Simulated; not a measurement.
**As2N: a trial structure relaxed**

Aim: relax a trial structure of As2N and see where it ends.

Computed with an electronic-structure code (DFT PBE, scalar-relativistic, plane waves, PAW, unless a step's input says otherwise).

### 1 Starting point

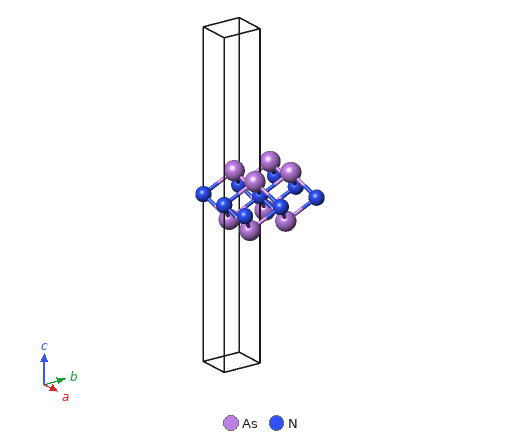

Start, viewed slightly off an axis; arsenic purple, nitrogen blue. 2×2×1 cells are drawn. Atoms on the faces are drawn again on the opposite ones.

As a file:

```
As N
1.0
     2.84687    0.00000    0.00000
    -1.42344    2.46546    0.00000
     0.00000    0.00000   17.00000
As N
2 1
Direct
  0.66667 0.33333 0.43730
  0.33333 0.66667 0.56270
  0.00000 0.00000 0.50000
```

The cell is invented: species swapped into a sheet modelled on a layer of MgCl2, with As on the Cl sites and N on the Mg sites. Its size is a rough estimate.

It is a sheet, periodic along a and b, with vacuum along c; volumes and pressures of the box carry no meaning, and space groups named for it are those of the box.

### 2 A first look at the guess

input.yaml

```yaml
crystal:
  lattice:
    - [2.84687321, 0.0, 0.0]
    - [-1.42343621, 2.46546424, 0.0]
    - [0.0, 0.0, 17.0]
  atoms:
    - { symbol: As, position: [0.66666667, 0.33333333, 0.43730092] }
    - { symbol: As, position: [0.33333333, 0.66666667, 0.56269908] }
    - { symbol: "N", position: [0.0, 0.0, 0.5] }
  periodic: [true, true, false]
basis:
  ecutwfc: 420
kpoints:
  mp_grid: { grid: [6, 6, 1] }
hamiltonian:
  xc: pbe
scf:
  occupations: { method: gaussian, width: 0.1 }
  lower_state_search: "off"
output:
  forces: true
  stress: true
  eigenvalues: true
```

On the command line:

```bash
$ dft run input.yaml --threads 1 --pin off --max-ram 2048MiB --backend cpu --events-out ev --progress --plain --runs-dir out
```

The program printed, shortened:

```text
Warning: crystal.periodic: the lattice vector that does not repeat stood 0.000° off the slab's normal, 17.000 Å along it as the deck builds it. The run solves the slab on a vector along the normal, 28.064 Å long, with every atom where it was (on the deck's vector they left 14.87 Å outside [...]
Warning: the atoms were moved onto the symmetric positions of the space group found under crystal.symmetry.tolerance 1.0e-5 (fractional; no operation is sought that the atoms, as they stand in a round, miss by more than twice it, and no atom is moved by as much as it), and the run uses [...]
Warning: RAYON_NUM_THREADS=1 ignored (pool sized by the plan → 1); use --threads N
[...]
Pseudopotentials: kind: paw
Pseudopotential: As, paw, valence charge 15, recommended cutoff 420 eV (normal), As.paw
Pseudopotential: N, paw, valence charge 5, recommended cutoff 420 eV (normal), N.paw
Functional definition: PBE
[...]
Crystal: 3 atoms, lattice volume = 196.974 Å³
[...]
k-points: 7 of 36
[...]
SCF iter   1: F=—  HF=-10089.454899 eV  |F-HF|=—  |Δ(HF+E_count)|=         —  Δρ=5.38e-3  dr2=7.64e-2  ethr=1.77e-3  ⟨swp⟩=11.6  Hψ=1235  notcnv=0
[...]
SCF iter   8: F=-10089.448072 eV  HF=-10089.448072 eV  |F-HF|=3.15e-8  |Δ(HF+E_count)|=   3.06e-7  Δρ=1.55e-6  dr2=5.83e-9  ethr=2.86e-10  ⟨swp⟩=15.7  Hψ=1065  notcnv=0
[...]
SCF converged after 8 iterations
Free energy (F): -10089.448072 eV
[...]
E sigma→0 (E₀):  -10089.443220 eV
Entropy (-TS):   -0.009705 eV (-3.235 meV/atom)
Fermi energy:    -4.265286 eV
[...]
--- Forces (eV/Å), atoms counted from 1 ---
  atom   1  As    -0.00000000    -0.00000000    -8.91637405
  atom   2  As     0.00000000     0.00000000     8.91637405
  atom   3  N     -0.00000000    -0.00000000     0.00000000
[...]
--- 2D stress c σ (N/m, compression-positive) ---
       35.130619       0.000000       0.000000
        0.000000      35.130619       0.000000
        0.000000       0.000000       0.000000
  P = ½ c Tr σ = 35.1306 N/m
--- Band table (eV; the first three rows and the last of 7) ---
[... band rows left out ...]
[...]
  ° read free of the cell's end (the report's vacuum.weakly_bound_levels)
```

Wall time 2.6 s (1 thread of Arm Neoverse V2, shared host); peak memory 0.37 GiB.

The probe gives largest force 8.92 eV/Å, gap on this mesh none (metal). A cheap, loose relaxation comes first.

### 3 A loose first relaxation

Changes to input.yaml since step 2:

```diff
@@ -23 +23,6 @@
   eigenvalues: true
+relax:
+  adjacent_minimum: "off"
+  f_tol: 0.04
+  max_steps: 70
+  cell: { stress_2d_tol: 0.16 }
```

On the command line:

```bash
$ dft run input.yaml --threads 1 --pin off --max-ram 2048MiB --backend cpu --events-out ev --progress --plain --runs-dir out
```

The program printed:

```text
Warning: crystal.periodic: the lattice vector that does not repeat stood 0.000° off the slab's normal, 17.000 Å along it as the deck builds it. The run solves the slab on a vector along the normal, 28.064 Å long, with every atom where it was (on the deck's vector they left 14.87 Å outside them, and the widest stretch free of ions among them is 1.07 Å). A fractional position that the run reports is one of the run's cell, which starts as this one, and not of the deck's: it goes into a deck with that cell's vectors. The slab on that cell runs as it stands in a deck that lists each atom with its symbol and moment, types crystal.periodic and leaves out crystal.checkpoint, crystal.saddle_side, crystal.structure_sha256, crystal.space_group, crystal.setting, crystal.reduce_to_primitive, crystal.supercell, crystal.defects and each atom's wyckoff. Where those keys changed the vectors of the plane, lay the indices of each lattice_plane and lattice_line anew on these rows. Along the normal they count this vector already. An outside_sphere can name other atoms there (type this run's as sites). In the order of the run's atom list the slab is: crystal.lattice: [[2.84687321, 0.0, 0.0], [-1.42343621, 2.46546424, 0.0], [0.0, -0.0, 28.06353744]]; position: [0.66666667, 0.33333333000000004, 0.2649030135952811]; position: [0.33333333000000004, 0.6666666700000001, 0.3408652376932849]; position: [0.0, 0.0, 0.302884125644283];
Warning: the atoms were moved onto the symmetric positions of the space group found under crystal.symmetry.tolerance 1.0e-5 (fractional; no operation is sought that the atoms, as they stand in a round, miss by more than twice it, and no atom is moved by as much as it), and the run uses the moved positions. Before a round's move an operation carried an atom to 2.85e-8 Å from where it should land, the largest such distance. Atom 0 (counting from 0) moved farthest, by 1.64e-8 Å; the longest move in fractions of the cell, of whichever atom, is 4.7e-4 of the tolerance, in 1 round. To run the atoms as typed, lower crystal.symmetry.tolerance until the operations that they miss are no longer found, or set crystal.symmetry.detect: false (a key that needs symmetry detection or time reversal refuses this as the deck is read). The cell that the run holds for the slab and the positions used, fractions of it, in the order of the run's atom list, to be typed as slab_cell_height_set says: crystal.lattice: [[2.84687304764141, -2.2805335626451002e-7, 0.0], [-1.4234363263207048, 2.4654644946333657, 0.0], [0.0, 0.0, 28.06353744]]; position: [0.6666666666666666, 0.33333333333333337, 0.2649030135952811]; position: [0.33333333333333337, 0.6666666666666667, 0.3408652376932849]; position: [0.0, 0.0, 0.302884125644283]; The lattice was moved too: crystal.lattice misses the space group found at crystal.symmetry.tolerance 1.0e-5 in a digit that the deck types, which is why this is a warning: making the lattice exact moves one of its numbers by a whole unit of that number's last typed decimal, or more. The operation that it misses by the most changes a squared length by the fraction 3.58e-7. The run uses the lattice that is a stretch of the typed one, with no rotation, onto the one that keeps every operation to a double's rounding (on a very oblique basis the stretch itself rounds by more); the deck's lattice vector that moved farthest moved by 2.80e-7 Å. To run the lattice as typed, set crystal.symmetry.tolerance under 3.73e-8, the least fraction by which an operation that the lattice misses changes a squared length (the same key also sets how far an atom may lie from its image, so lowering it can lose operations that the atoms keep only within it), or set crystal.symmetry.detect: false, as for the atoms. crystal.lattice made exact, in Å and degrees: [[2.84687304764141, -2.2805335626451002e-7, 0.0], [-1.4234363263207048, 2.4654644946333657, 0.0], [0.0, 0.0, 28.06353744]]. It is of the cell that the run set for the slab: pasted over the deck's crystal.lattice together with the atoms' positions on it (this notice's atoms.positions_frac where the atoms moved, else slab_cell_height_set's deck.positions_frac) it runs the same cell (given as lengths and angles, that cell in the form's own orientation, a rigid turn of the misfit's size from the one run here, for which a checkpoint.post_process_only pass over this run's state can be refused: where this run relaxes nothing, give such a pass this deck's own crystal.lattice, as typed; behind a relaxation, as crystal.lattice, the state's own cell, identity.cell in its checkpoint.json), and a matrix so pasted ends this notice, except on a very skew basis of the lattice, where the rounding of the pasted numbers themselves can read as a misfit: the cell is then moved again, and that move is told again. The lattice as run is in this notice's lattice.as_run_ang field (Run.prep()["deck_notices"] in Python, the deck_notice line of an events file, deck_notices of dft run --dry-run=json, or deck_notices in record.json in the deck's checkpoint.write directory).
Warning: RAYON_NUM_THREADS=1 ignored (pool sized by the plan → 1); use --threads N
crystal.periodic: the lattice vector that does not repeat stood 0.000° off the slab's normal, 17.000 Å along it as the deck builds it. The run solves the slab on a vector along the normal, 28.064 Å long, with every atom where it was (on the deck's vector they left 14.87 Å outside them, and the widest stretch free of ions among them is 1.07 Å). A fractional position that the run reports is one of the run's cell, which starts as this one, and not of the deck's: it goes into a deck with that cell's vectors. The slab on that cell runs as it stands in a deck that lists each atom with its symbol and moment, types crystal.periodic and leaves out crystal.checkpoint, crystal.saddle_side, crystal.structure_sha256, crystal.space_group, crystal.setting, crystal.reduce_to_primitive, crystal.supercell, crystal.defects and each atom's wyckoff. Where those keys changed the vectors of the plane, lay the indices of each lattice_plane and lattice_line anew on these rows. Along the normal they count this vector already. An outside_sphere can name other atoms there (type this run's as sites). In the order of the run's atom list the slab is: crystal.lattice: [[2.84687321, 0.0, 0.0], [-1.42343621, 2.46546424, 0.0], [0.0, -0.0, 28.06353744]]; position: [0.66666667, 0.33333333000000004, 0.2649030135952811]; position: [0.33333333000000004, 0.6666666700000001, 0.3408652376932849]; position: [0.0, 0.0, 0.302884125644283];
Engine: dft, aarch64-unknown-linux-gnu
[... 4 set-up lines as earlier in the session ...]
  parameter kappa = 0.804
  parameter beta = 0.06672455060314922
  exchange = pbe_x(kappa = kappa, mu = beta*pi^2/3)
  correlation = pbe_c(beta = beta)
Crystal: 3 atoms, lattice volume = 196.974 Å³
Basis set: ecut = 420 eV, 3861 PW (Γ), exchange–correlation on 40×40×384 points (8 copies of the dense FFT grid, shifted against one another)
Bands: 22, of which v1, the nominal top of the filled ones, is band 18 counted from 1 (17 counted from 0)
Symmetry: 12 space group operations
Space group: P-3m1 (ITA 164), of the structure as read, at distance tolerance 5.8e-5 Å
k-points: 7 of 36
Non-local potential: As, projectors of the file, l = 0: 2, l = 1: 2, l = 2: 3, l = 3: 1
Non-local potential: N, projectors of the file, l = 0: 2, l = 1: 2, l = 2: 1
PAW form: soft (Blöchl's): semilocal exchange-correlation on the pseudo side does not see the compensation charge
PAW one-centre angular grid: As, 590 points (default); XC on 64 Gauss nodes
PAW one-centre angular grid: N, 110 points (default); XC on 64 Gauss nodes
Initial density: superposition of atomic densities (neutral atoms: chi_scale 0, normalization atom), corrected by the library's trained network
Initial wavefunctions: pseudopotential atomic-orbital guess
Functional: x = pbe(κ = 0.804, μ = 0.2195149727645171), c = pbe(β = 0.06672455060314922)
SCF iter   1: F=—  HF=-10089.454899 eV  |F-HF|=—  |Δ(HF+E_count)|=         —  Δρ=5.38e-3  dr2=7.64e-2  ethr=1.77e-3  ⟨swp⟩=11.6  Hψ=1235  notcnv=0
preconditioner: auto → LDOS  [insulator: Δε(μ)=0.188 eV  Ē_g=11.750 eV  σ=0.100 eV  W_gap=0.78  n_scr=18 (ndim 8)  ℏωp=10.0 eV  f_vac=0.777  D(μ)=1.51/eV (n_scr^D=10)  ε∞_Penn≈1.7  β→1.0]
SCF iter   2: F=—  HF=-10089.447415 eV  |F-HF|=—  |Δ(HF+E_count)|=   7.48e-3  Δρ=1.55e-3  dr2=2.96e-3  ethr=2.18e-4  ⟨swp⟩=4.3  Hψ=397  notcnv=0  defer=2
SCF iter   3: F=—  HF=-10089.448621 eV  |F-HF|=—  |Δ(HF+E_count)|=   1.21e-3  Δρ=5.44e-4  dr2=1.62e-3  ethr=8.45e-6  ⟨swp⟩=3.7  Hψ=412  notcnv=0  defer=2
SCF iter   4: F=—  HF=-10089.448033 eV  |F-HF|=—  |Δ(HF+E_count)|=   5.88e-4  Δρ=1.51e-4  dr2=7.63e-5  ethr=4.62e-6  ⟨swp⟩=2.7  Hψ=310  notcnv=0  defer=2
SCF iter   5: F=—  HF=-10089.448070 eV  |F-HF|=—  |Δ(HF+E_count)|=   3.73e-5  Δρ=4.91e-5  dr2=1.28e-5  ethr=2.18e-7  ⟨swp⟩=3.9  Hψ=402  notcnv=0  defer=2
SCF iter   6: F=—  HF=-10089.448072 eV  |F-HF|=—  |Δ(HF+E_count)|=   2.02e-6  Δρ=1.82e-5  dr2=1.78e-6  ethr=3.67e-8  ⟨swp⟩=3.7  Hψ=380  notcnv=0  defer=2
SCF iter   7: F=—  HF=-10089.448072 eV  |F-HF|=—  |Δ(HF+E_count)|=   5.84e-7  Δρ=7.96e-6  dr2=1.76e-7  ethr=5.10e-9  ⟨swp⟩=3.1  Hψ=347  notcnv=0  defer=2
iter 8 did not close the SCF: its close was put off until two iterations running show no level that it waits for move by more than its bar (scf_convergence_deferred on its scf_iter line)
SCF iter   8: F=-10089.448072 eV  HF=-10089.448072 eV  |F-HF|=3.18e-8  |Δ(HF+E_count)|=   3.04e-7  Δρ=1.54e-6  dr2=5.62e-9  ethr=2.86e-10  ⟨swp⟩=15.4  Hψ=1022  notcnv=0
iter 9 did not close the SCF: its close was put off until two iterations running show no level that it waits for move by more than its bar (scf_convergence_deferred on its scf_iter line)
SCF iter   9: F=-10089.448072 eV  HF=-10089.448072 eV  |F-HF|=6.10e-9  |Δ(HF+E_count)|=   2.80e-8  Δρ=3.57e-7  dr2=2.20e-10  ethr=1.61e-11  ⟨swp⟩=4.7  Hψ=649  notcnv=0
SCF iter  10: F=-10089.448072 eV  HF=-10089.448072 eV  |F-HF|=2.53e-10  |Δ(HF+E_count)|=   6.07e-9  Δρ=7.70e-8  dr2=1.01e-11  ethr=1.00e-12  ⟨swp⟩=4.3  Hψ=538  notcnv=0
SCF 1 converged in 10 iterations: F = -10089.448072 eV  dr2 = 1.01e-11
relax step   1: F+E_penalty+E_count = -10089.44807212 eV  Δ(F+E_penalty+E_count) = +0.000e0 eV  max|allowed force component| = 8.916e0 eV/Å  Δτ_max = 0.0000 Å  P = +35.131 N/m  Ω = 196.974 Å³  fix = [c, alpha, beta]  reactions: c +0.000 N/m  (10 SCF iters, dr2 threshold 1.00e-7 eV, accepted)
[... 18 lines left out ...]
relax step   2: F+E_penalty+E_count = -10092.38331100 eV  Δ(F+E_penalty+E_count) = -2.935e0 eV  max|allowed force component| = 4.517e0 eV/Å  Δτ_max = 0.1998 Å  P = +10.064 N/m  Ω = 202.740 Å³  energy of the carried Pulay correction = -1.622e-3 eV  fix = [c, alpha, beta]  reactions: c +0.000 N/m  (9 SCF iters, dr2 threshold 3.00e-7 eV, accepted)
[... 18 lines left out ...]
relax step   3: F+E_penalty+E_count = -10093.18084584 eV  Δ(F+E_penalty+E_count) = -7.975e-1 eV  max|allowed force component| = 1.754e-1 eV/Å  Δτ_max = 0.1990 Å  P = +6.391 N/m  Ω = 198.649 Å³  energy of the carried Pulay correction = -4.763e-4 eV  fix = [c, alpha, beta]  reactions: c +0.000 N/m  (10 SCF iters, dr2 threshold 3.00e-7 eV, accepted)
[... 15 lines left out ...]
relax step   4: F+E_penalty+E_count = -10093.20847041 eV  Δ(F+E_penalty+E_count) = -2.762e-2 eV  max|allowed force component| = 1.146e-1 eV/Å  Δτ_max = 0.0002 Å  P = +5.368 N/m  Ω = 200.802 Å³  energy of the carried Pulay correction = -1.082e-3 eV  fix = [c, alpha, beta]  reactions: c +0.000 N/m  (8 SCF iters, dr2 threshold 3.00e-7 eV, accepted)
[... 17 lines left out ...]
relax step   5: F+E_penalty+E_count = -10093.26803832 eV  Δ(F+E_penalty+E_count) = -5.957e-2 eV  max|allowed force component| = 7.017e-2 eV/Å  Δτ_max = 0.0090 Å  P = -0.657 N/m  Ω = 213.229 Å³  energy of the carried Pulay correction = -4.458e-3 eV  fix = [c, alpha, beta]  reactions: c -0.000 N/m  (9 SCF iters, dr2 threshold 3.00e-7 eV, accepted)
[... 10 lines left out ...]
relax step   6: F+E_penalty+E_count = -10093.26995570 eV  Δ(F+E_penalty+E_count) = -1.917e-3 eV  max|allowed force component| = 1.183e-2 eV/Å  Δτ_max = 0.0061 Å  P = -0.030 N/m  Ω = 211.718 Å³  energy of the carried Pulay correction = -4.058e-3 eV  fix = [c, alpha, beta]  reactions: c -0.000 N/m  (6 SCF iters, dr2 threshold 3.00e-7 eV, accepted)
[... 10 lines left out ...]
relax step   7: F+E_penalty+E_count = -10093.27625889 eV  Δ(F+E_penalty+E_count) = -6.303e-3 eV  max|allowed force component| = 1.156e-2 eV/Å  Δτ_max = 0.0000 Å  P = +0.114 N/m  Ω = 211.718 Å³  fix = [c, alpha, beta]  reactions: c +0.000 N/m  stress off target by 1.14e-1 N/m on what of the cell is left free  SCF on the basis re-selected at this cell (its energy is not comparable with the rows above)  (6 SCF iters)
basis re-selected at this cell: Δ(F+E_penalty+E_count) = -6.303e-3 eV, ΔP = +0.144 N/m vs the last step (what re-selecting the basis moved, of the pressure what is left beyond the Pulay correction that the steps carried, after the strain that the cell walked since its last selection, with what the two solves' SCF thresholds leave and, on support functions, any second-order correction that the steps lacked; it is no measure of the basis error at this ecutwfc). This SCF's stress stands 1.14e-1 N/m from its target on what of the cell is left free (relax.cell.stress_2d_tol is 1.60e-1 N/m) and its largest allowed force component is 1.16e-2 eV/Å (relax.f_tol is 4.00e-2 eV/Å): within both
SCF converged after 6 iterations
Free energy (F): -10093.276259 eV
Harris-Foulkes:  -10093.276259 eV  (|F-HF|=3.54e-9)
Internal energy: -10093.267042 eV  (E = F + TS)
E sigma→0 (E₀):  -10093.271651 eV
Entropy (-TS):   -0.009217 eV (-3.072 meV/atom)
Fermi energy:    -3.852872 eV
--- Per-component energies (eV) ---
  E_band       = -972.586747
  E_kinetic    = 330.063015
  E_local      = -82157.136262  (includes V_loc(G=0)·N_el)
  E_nonlocal   = -1294.798819
  E_hartree    = 40966.939163
  E_xc         = -217.468408
  E_vxc        = -233.335724  (∫ρ·V_xc dr)
  E_paw        = -3794.876934  (= ΣΔE_a)
  E_vpaw       = 448.742250  (= ΣTr[D̂ρ^β])
  E_aug_tail   = 0.000100  (compensation charges beyond the density's cutoff)
  E_ewald      = 36074.011104
  E_smearing   = -0.009217  (= −TS)
  E_closure    = -0.000000  (closes the sum)
  Σ components = -10093.276259   (vs F -10093.276259, Δ=0.00e0)
--- Forces (eV/Å), atoms counted from 1 ---
  atom   1  As    -0.00000000    -0.00000000     0.01156026
  atom   2  As     0.00000000     0.00000000    -0.01156026
  atom   3  N     -0.00000000     0.00000000     0.00000000
  max |Σ_I F_I| component: 1.73e-18 eV/Å
--- 2D stress c σ (N/m, compression-positive) ---
        0.114347      -0.000000      -0.000000
       -0.000000       0.114347      -0.000000
       -0.000000      -0.000000       0.000000
  P = ½ c Tr σ = 0.1143 N/m
--- Band table (eV; the first three rows and the last of 7) ---
  k-point 0: bands = ["-40.3998", "-40.3964", "-40.3629", "-40.3629", "-40.3605", "-40.3605", "-40.3555", "-40.3555", "-40.3544", "-40.3544", "-22.1799", "-17.6753", "-13.8486", "-8.0853", "-5.8988", "-5.8988", "-4.1461", "-1.2758 (-1.2760°)", "-0.3656 (-0.3796°)", "0.2014", "0.7777", "0.7777"]
  k-point 1: bands = ["-40.3946", "-40.3917", "-40.3677", "-40.3651", "-40.3643", "-40.3611", "-40.3559", "-40.3551", "-40.3457", "-40.3449", "-21.6854", "-17.0958", "-13.5942", "-8.0123", "-7.7253", "-6.3861", "-3.2881", "-2.4105", "-0.6847 (-0.6847°)", "-0.3060 (-0.3068°)", "0.2710", "0.4045"]
  k-point 2: bands = ["-40.3882", "-40.3868", "-40.3779", "-40.3737", "-40.3672", "-40.3627", "-40.3530", "-40.3522", "-40.3259", "-40.3255", "-20.3425", "-15.4877", "-13.7733", "-9.7987", "-8.2033", "-7.1924", "-5.2674", "-4.5772", "-1.2289", "-0.9841", "-0.4497", "0.9613"]
  k-point 6: bands = ["-40.3800", "-40.3771", "-40.3771", "-40.3719", "-40.3706", "-40.3706", "-40.3369", "-40.3358", "-40.3343", "-40.3343", "-18.6987", "-13.9933", "-13.9933", "-10.3940", "-9.3348", "-9.3348", "-5.3832", "-5.3832", "-5.1205", "-1.7560", "-0.2404", "-0.2404"]
  ° read free of the cell's end (the report's vacuum.weakly_bound_levels)
--- Relaxed structure (6 steps of the walk, 6 accepted, 1 SCFs on fresh bases) ---
  F+E_penalty+E_count = -10093.27625889 eV   max|allowed force component| = 1.156e-2 eV/Å   (the final SCF, on the basis selected at the relaxed cell)
  cell:  # Å, volume = 211.7184 Å³
    - [2.9515000742483393, -2.3643467293904766e-7, 3.4149556563858696e-98]
    - [-1.4757498323657363, 2.5560741617880556, -1.0250377561201738e-98]
    - [3.366350943180862e-97, 7.767979134184195e-98, 28.06353744]
  atoms:
    - { symbol: As, position: [0.6666666666666666, 0.33333333333333326, 0.2507861359368607] }
    - { symbol: As, position: [0.33333333333333326, 0.6666666666666666, 0.35498211535170526] }
    - { symbol: N, position: [1.3590393888646787e-32, -1.735905480215635e-34, 0.302884125644283] }
```

Wall time 21 s (1 thread of Arm Neoverse V2, shared host); peak memory 0.39 GiB.

Relaxation path:

```
step  energy from step 1 (eV/cell)  largest force component (eV/Å)  area (Å²)
   1                        0.0000                          8.9164      7.019
   2                       -2.9352                          4.5168      7.224
   3                       -3.7328                          0.1754      7.079
   4                       -3.7604                          0.1146      7.155
   5                       -3.8200                          0.0702      7.598
   6                       -3.8219                          0.0118      7.544
   7                       -3.8282                          0.0116      7.544
```

Step 1 is the start. The plane-wave basis is chosen anew at step 7, where the geometry repeats and the energy can jump. The program itself set the box along c to 28.1 Å, to cut off the images.

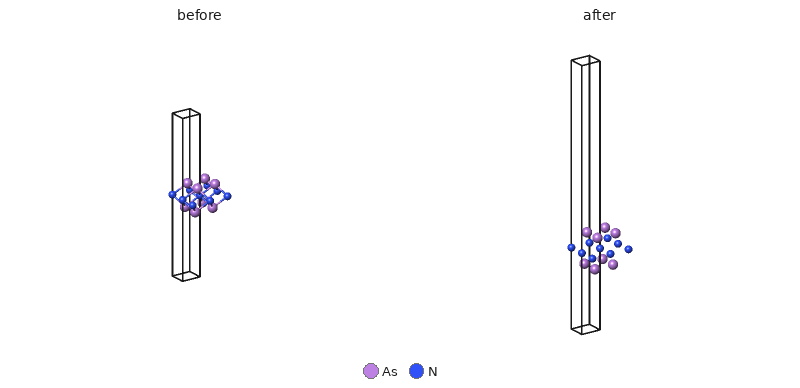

The sheet before (left) and after (right) the relaxation, at one scale.

```
                                                before           after
                                 a (Å)           2.847           2.952
                                 b (Å)           2.847           2.952
                                 γ (°)           120.0           120.0
                        area (Å²/atom)            2.34            2.51
thickness between outermost nuclei (Å)            2.13            2.92
                 shortest distance (Å)           1.959           2.245
                           layer group  p-3m1 (No. 72)  p-3m1 (No. 72)
```

[end of part 1 of 2]
